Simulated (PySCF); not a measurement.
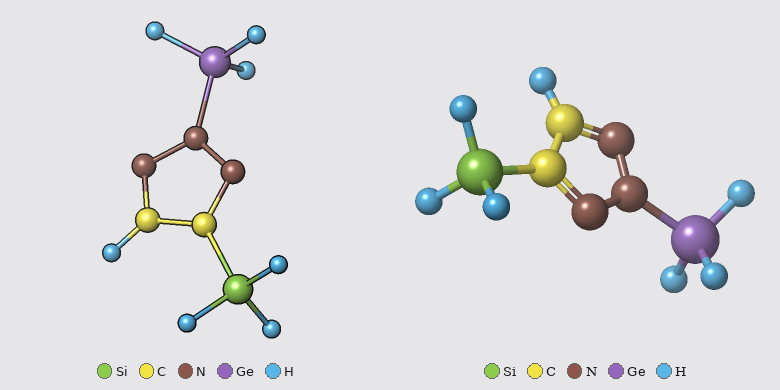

Two views of one molecule.

Computed geometry: GFN2-xTB optimisation. No frequency run is at hand to confirm it as a minimum.

**Count the atoms of each element.**

C₂H₇GeN₃Si, 14 atoms: 2 carbon, 7 hydrogen, 1 germanium, 3 nitrogen and 1 silicon.

**How many bonds of each kind are drawn?**

3 Si–H, 3 Ge–H, 2 C–N, 2 N–N, 1 C–Si, 1 C–C, 1 Ge–N, 1 C–H.

The run behind this (14 atoms in its input) needed 3.6 min on one thread of Arm Neoverse V1, with a peak memory of 1.2 GiB. The host was shared with other jobs, which can slow a run.
